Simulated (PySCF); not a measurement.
## NMR shielding calculation, with input and output: C7H7ClO

System: C7H7ClO.
Method: GIAO B97-D/pcSseg-1 NMR shielding, non-relativistic, gas phase (PySCF 2.14.0).

The geometry comes from this level: GFN2-xTB. It belongs to a series of runs on one base structure; here: B97-D/pcSseg-1; aux def2-qzvpp-jkfit; conv 1e-06. Figures and captions count atoms from 1; the log counts them from 0 in places.

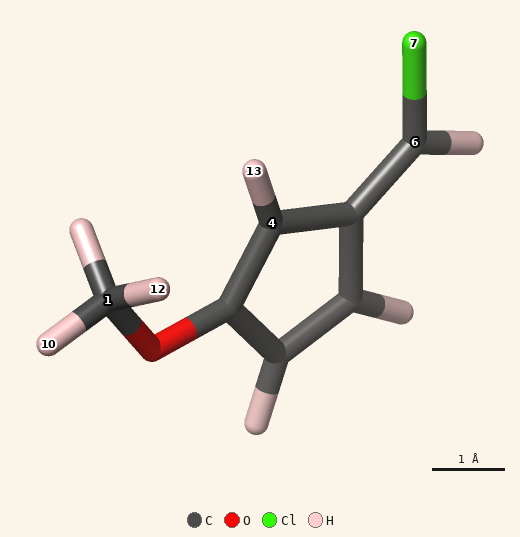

*The structure (stick view, seen at a tilt; atoms are numbered from 1 in the order of the input).*

Bond lengths as drawn: C–C 1.34 to 1.46 Å, C–Cl 1.71 Å, C–H 1.07 to 1.09 Å and C–O 1.35 to 1.41 Å.

**Input file**
```
{"job": {"kind": "nmr", "xc": "B97-D", "basis": "pcSseg-1", "pop": false, "scf": {"aux": "def2-qzvpp-jkfit", "conv": 1e-06}}, "charge": 0, "multiplicity": 1}
C      2.778237     0.163069     0.155239
O      1.862587    -0.865210     0.453271
C      0.561691    -0.584659     0.252076
C     -0.048135     0.539467    -0.195953
C     -1.473729     0.284105    -0.214404
C     -2.475224     1.095869    -0.582010
Cl    -2.237699     2.693472    -1.135369
C     -1.659417    -1.088331     0.261156
C     -0.451026    -1.602029     0.536607
H      3.767605    -0.235451     0.373146
H      2.592301     1.046692     0.773760
H      2.719937     0.447767    -0.899974
H      0.395172     1.468467    -0.495353
H     -3.510576     0.790942    -0.553378
H     -2.616767    -1.562881     0.357499
H     -0.212555    -2.582347     0.902277
```

The first line tells a small driver script what to run in PySCF; the rest is the geometry in Å.

Machine: 1 CPU thread, shared host.

Launch command:
```bash
OMP_NUM_THREADS=1 python <driver script> task.json out
```

**What the program printed**
```
final grid: 139016 points
cycle   1  E = -805.9143896279  dE =  1.321e+00  |g| = 7.068e-01  |ddm| = 4.063e+00
cycle   2  E = -805.5257489220  dE =  3.886e-01  |g| = 1.427e+00  |ddm| = 2.131e+00
cycle   3  E = -805.9557057773  dE = -4.300e-01  |g| = 4.932e-01  |ddm| = 1.874e+00
cycle   4  E = -806.0239636957  dE = -6.826e-02  |g| = 1.396e-01  |ddm| = 6.116e-01
cycle   5  E = -806.0277084713  dE = -3.745e-03  |g| = 7.334e-02  |ddm| = 1.863e-01
cycle   6  E = -806.0288899289  dE = -1.181e-03  |g| = 2.551e-02  |ddm| = 8.116e-02
cycle   7  E = -806.0290568353  dE = -1.669e-04  |g| = 9.704e-03  |ddm| = 3.467e-02
cycle   8  E = -806.0290796981  dE = -2.286e-05  |g| = 2.337e-03  |ddm| = 1.034e-02
cycle   9  E = -806.0290809867  dE = -1.289e-06  |g| = 6.222e-04  |ddm| = 3.408e-03
cycle  10  E = -806.0290810656  dE = -7.896e-08  |g| = 2.449e-04  |ddm| = 7.956e-04
converged SCF energy = -806.0290810656

GIAO shielding tensors (ppm)
atom      isotropic    diamagn.    paramagn.     s11        s22        s33       span
  0 C      122.818     244.704    -121.886     93.858     98.982    175.614     81.756
  1 O      201.425     395.445    -194.020     84.159    222.641    297.476    213.317
  2 C       12.077     254.805    -242.728    -63.539     27.177     72.593    136.132
  3 C       95.189     255.568    -160.379     32.793     93.400    159.374    126.582
  4 C       34.474     257.323    -222.849    -54.568     28.196    129.794    184.362
  5 C       50.998     248.445    -197.447    -15.578     54.133    114.440    130.018
  6 Cl     689.260    1147.725    -458.465    462.483    760.187    845.110    382.626
  7 C       57.950     249.166    -191.216    -34.697     64.089    144.458    179.156
  8 C       53.407     251.156    -197.748    -32.836     61.348    131.711    164.547
  9 H       27.645      27.244       0.401     23.736     26.184     33.015      9.278
 10 H       27.940      29.771      -1.832     24.951     26.055     32.813      7.863
 11 H       27.943      29.776      -1.833     24.955     26.057     32.816      7.861
 12 H       26.473      34.568      -8.095     22.732     25.252     31.434      8.702
 13 H       25.404      29.472      -4.069     20.645     26.354     29.212      8.567
 14 H       25.900      32.078      -6.178     24.917     25.651     27.133      2.216
 15 H       25.726      31.104      -5.377     24.422     25.298     27.459      3.036
```

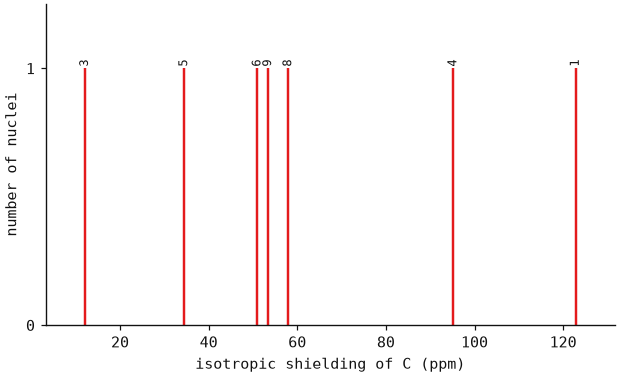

*Isotropic shieldings of the carbon nuclei in this fixed geometry, labelled by atom number; shielding grows to the right, so chemical shift grows to the left.*

The least shielded is C3 (12.1 ppm), the most shielded C1 (122.8 ppm).

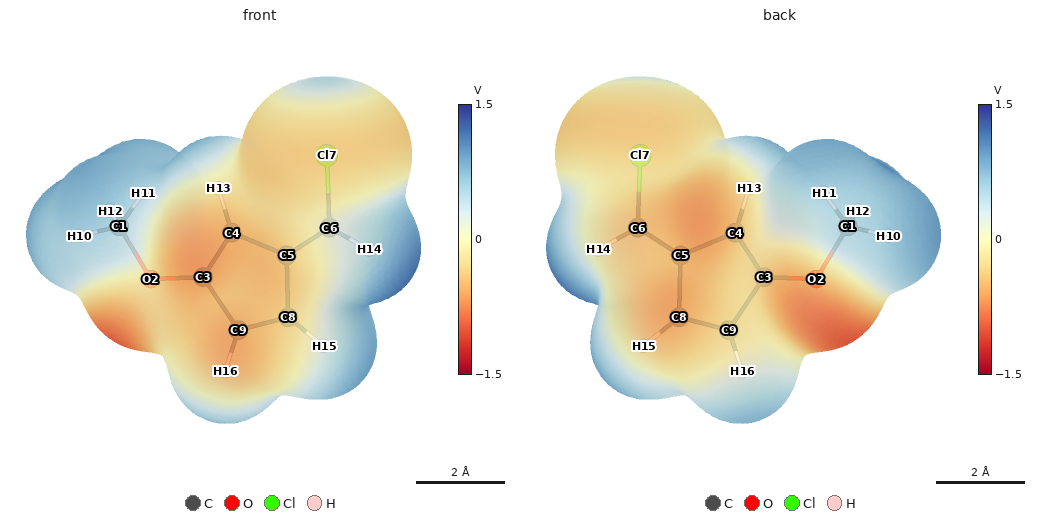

*The electrostatic potential painted on the density surface at 0.002 e/bohr³, seen at a tilt and from behind; red is negative and blue positive.*

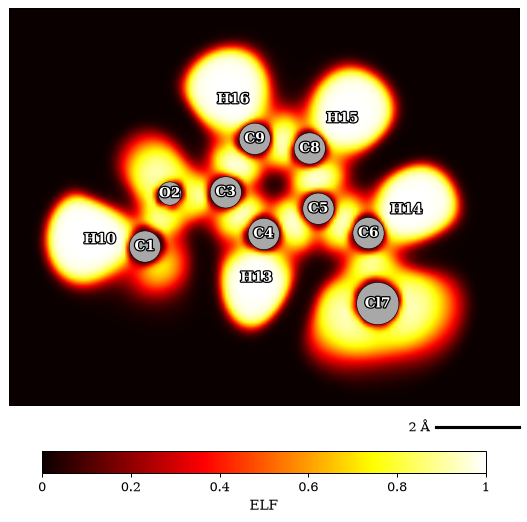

*Electron localisation function on the plane of atoms C8, C9 and H16. Grey discs, where drawn, cover atomic cores.*

Atoms in the plane: C, O, Cl and H. C–C (1.34 Å): the ELF peaks at about 0.95 between the atoms; a double or triple bond. C–Cl (1.71 Å): the ELF peaks at about 0.90 between the atoms (a covalent bond). C–H (1.07 Å): the ELF climbs to about 1 towards the hydrogen, as it does in any bond to H; a covalent bond by its length.

**Summary**

- outcome: converged
- total energy: −806.029081 hartree
- HOMO: −5.04 eV
- LUMO: −2.53 eV
- dipole moment: 0.76 D
- isotropic shielding, C: 12.1 to 122.8 ppm
- isotropic shielding, O: 201.4 ppm
- isotropic shielding, Cl: 689.3 ppm
- isotropic shielding, H: 25.4 to 27.9 ppm
- wall time: 32 s
- peak memory: 0.89 GiB

Settings chosen away from the usual ones: B97-D/pcSseg-1; aux def2-qzvpp-jkfit; conv 1e-06.

Hardware used: one thread of Arm Neoverse V2. The machine was shared with other jobs.
